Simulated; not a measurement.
## Run report: Ga$_{2}$AsP, single-point calculation

Ga$_{2}$AsP (P4/mmm, 4 atoms in the cell), computed with DFT, PBE, plane waves, PAW, no spin polarisation.

The structure was built on a prototype by a generator; it need not be a known phase. The run did not end well. The geometry comes from this level: r2SCAN.

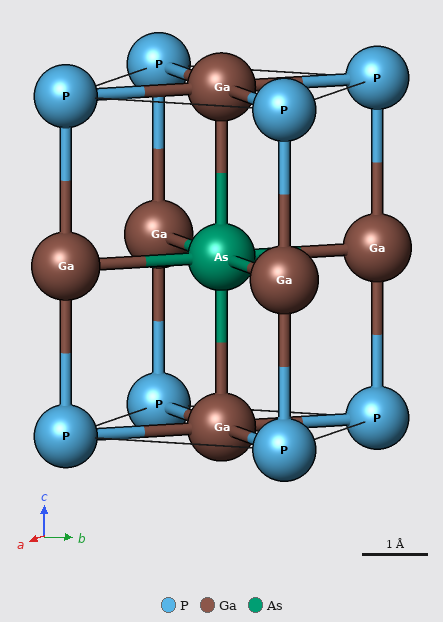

Figure 1. The structure as given in the input (ball-and-stick view of the cell of the calculation, seen slightly off an axis).

Input:
```yaml
crystal:
  lattice:
    - [3.6705514945, 0.0, 0.0]
    - [0.0, 3.6705514945, 0.0]
    - [0.0, 0.0, 5.3120193956]
  atoms:
    - { symbol: P, position: [0.0, 0.0, 0.0] }
    - { symbol: Ga, position: [0.0, 0.0, 0.5] }
    - { symbol: As, position: [0.5, 0.5, 0.5] }
    - { symbol: Ga, position: [0.5, 0.5, 0.0] }
kpoints:
  mp_grid: { grid: [6, 6, 4] }
hamiltonian:
  xc: pbe
scf:
  occupations: { method: fermi_dirac, width: 0.02 }
  n_extra_bands: 5
  max_iter: 5
output:
  forces: true
  stress: true
  eigenvalues: true
```

Launch command:
```bash
dft run input.yaml --threads 4 --pin off --max-ram 3686MiB --backend cpu --events-out ev --progress --plain --runs-dir out
```

What the program printed:
```
scf.n_extra_bands = 5 over 23 filled bands (N_el = 46.0): the run solves 28 bands
Engine: dft, x86_64-unknown-linux-gnu
Pseudopotentials: kind: paw
Pseudopotential: P, paw, valence charge 5, recommended cutoff 420 eV (normal), P.paw
Pseudopotential: Ga, paw, valence charge 13, recommended cutoff 420 eV (normal), Ga.paw
Pseudopotential: As, paw, valence charge 15, recommended cutoff 420 eV (normal), As.paw
Functional definition: PBE
  parameter kappa = 0.804
  parameter beta = 0.06672455060314922
  exchange = pbe_x(kappa = kappa, mu = beta*pi^2/3)
  correlation = pbe_c(beta = beta)
Crystal: 4 atoms, lattice volume = 71.569 Å³
Basis set: ecut = 420 eV, 1409 PW (Γ), exchange–correlation on 50×50×72 points (8 copies of the dense FFT grid, shifted against one another)
Bands: 28, of which v1, the nominal top of the filled ones, is band 23 counted from 1 (22 counted from 0)
Symmetry: 16 space group operations
Space group: P4/mmm (ITA 123), of the structure as read, at distance tolerance 4.2e-5 Å
k-points: 30 of 144
Non-local potential: P, projectors of the file, l = 0: 2, l = 1: 2, l = 2: 2
Non-local potential: Ga, projectors of the file, l = 0: 2, l = 1: 2, l = 2: 3, l = 3: 1
Non-local potential: As, projectors of the file, l = 0: 2, l = 1: 2, l = 2: 3, l = 3: 1
PAW form: soft (Blöchl's): semilocal exchange-correlation on the pseudo side does not see the compensation charge
PAW one-centre angular grid: P, 110 points (default); XC on 64 Gauss nodes
PAW one-centre angular grid: Ga, 590 points (default); XC on 64 Gauss nodes
PAW one-centre angular grid: As, 590 points (default); XC on 64 Gauss nodes
Initial density: superposition of atomic densities (neutral atoms: chi_scale 0, normalization atom), corrected by the library's trained network
Initial wavefunctions: pseudopotential atomic-orbital guess
Functional: x = pbe(κ = 0.804, μ = 0.2195149727645171), c = pbe(β = 0.06672455060314922)
SCF iter   1: F=—  HF=-13177.870399 eV  |F-HF|=—  |Δ(HF+E_count)|=         —  Δρ=2.76e-3  dr2=7.62e-3  ethr=1.77e-3  ⟨swp⟩=7.1  Hψ=3772  notcnv=0
preconditioner: auto → Kerker (q_TF=auto, 2.535 Å⁻¹)  [metal: Δε(μ)=0.077 eV  Ē_g=14.175 eV  σ=0.020 eV  W_gap=0.49  n_scr=20 (ndim 8)  ℏωp=26.3 eV  f_vac=0.000  D(μ)=0.85/eV (n_scr^D=2)]
SCF iter   2: F=—  HF=-13177.867739 eV  |F-HF|=—  |Δ(HF+E_count)|=   2.66e-3  Δρ=2.06e-3  dr2=2.94e-3  ethr=1.66e-5  ⟨swp⟩=2.0  Hψ=1736  notcnv=0  defer=17
SCF iter   3: F=—  HF=-13177.867437 eV  |F-HF|=—  |Δ(HF+E_count)|=   3.02e-4  Δρ=9.44e-4  dr2=6.94e-4  ethr=6.39e-6  ⟨swp⟩=4.2  Hψ=4887  notcnv=0
SCF iter   4: F=—  HF=-13177.866915 eV  |F-HF|=—  |Δ(HF+E_count)|=   5.23e-4  Δρ=4.75e-4  dr2=7.33e-5  ethr=1.51e-6  ⟨swp⟩=3.6  Hψ=4437  notcnv=0
SCF iter   5: F=—  HF=-13177.866859 eV  |F-HF|=—  |Δ(HF+E_count)|=   5.53e-5  Δρ=1.11e-4  dr2=8.98e-6  ethr=1.59e-7  ⟨swp⟩=2.6  Hψ=3117  notcnv=0
```

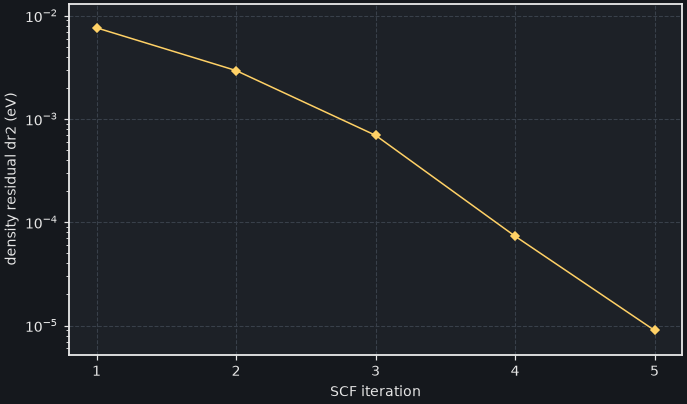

Figure 2. Convergence of the self-consistent field: density residual dr2 against the SCF iteration. The residual is still falling at the last step (down to 9 × 10⁻⁶), so the run was stopped before it got there.

```
Error: did not converge after 5 iterations: dr2 = 8.98e-6 (threshold 1.00e-7), under the density mixer `msr1`, which `scf.mixing.algorithm: auto` chose by the deck's other keys (type `scf.mixing.algorithm: msr1` to keep it); raise `scf.max_iter`, which need not help a stalled SCF, or adjust the mixing (`scf.mixing`) or, under a smearing, its width (`scf.occupations.width`, in either direction: another width is another result); this SCF holds its density and magnetisation to the symmetry operations that it keeps, and cannot end on a state that breaks one of them: if the state sought breaks one, re-run with `crystal.symmetry.detect: false`, without `crystal.symmetry.time_reversal: true`, on a non-collinear deck whose state breaks time reversal, with `crystal.symmetry.time_reversal: false` beside it (there exact exchange or a DFT+U term alone can polarise the run; a magnetic state wants starting moments), where the deck allows it (that run may end on another state, and need not converge either); this run sums exchange and correlation on more points than the dense box has (`basis.xc_grid`), where a deck that converges on the dense box may not converge: try another level (where the key is left out runs that use forces, runs that use the stress, dielectric runs by a finite field, finite-displacement phonons, runs of phonons.displacement_patterns under a GGA or a meta-GGA, phonons by method: dfpt, dielectric runs by the response, runs on support functions, runs on PAW files under a meta-GGA or a hybrid on one, runs at kind: all_electron or under a hybrid on a GGA, runs under a text's formulas of a gradient, and runs on PAW files that evaluate rPW86 or Becke's exchange or LYP's correlation can take a finer level, which can go by the root key accuracy; a number is taken as typed), or, where it is served, `1`, the dense box, on which forces and the stress change with where the atoms sit on the grid; a lower level also moves a field's Born charges, by the response (dielectric, § Limitations, in the input reference) or by a finite field; under a meta-GGA, try another mixer (`scf.mixing.algorithm: anderson` or `broyden`); mind that the stability of the state on which such a run converges can go unchecked at the default of `scf.lower_state_search`; see `basis.xc_grid`, Limitations — the other mixer that `auto` picks from is left to try (`scf.mixing.algorithm: broyden`); it can need more iterations, either can converge an SCF that the other leaves open, and the two can end on different states; the input reference at `scf.mixing.algorithm` says more, and from which start to try it
```

Outcome:

```tsv
quantity	value
outcome	not converged
space group (tolerance 0.01 Å)	P4/mmm (123)
hardware	4 threads of AMD EPYC (Zen 5), 64 GiB of memory available, shared host
wall time	0.51 s (CPU time 1.6 s)
peak memory	0.44 GiB
```

What went wrong:

Some settings of this run were drawn to be unusual or wrong. The run did not converge. Its last values are not results.
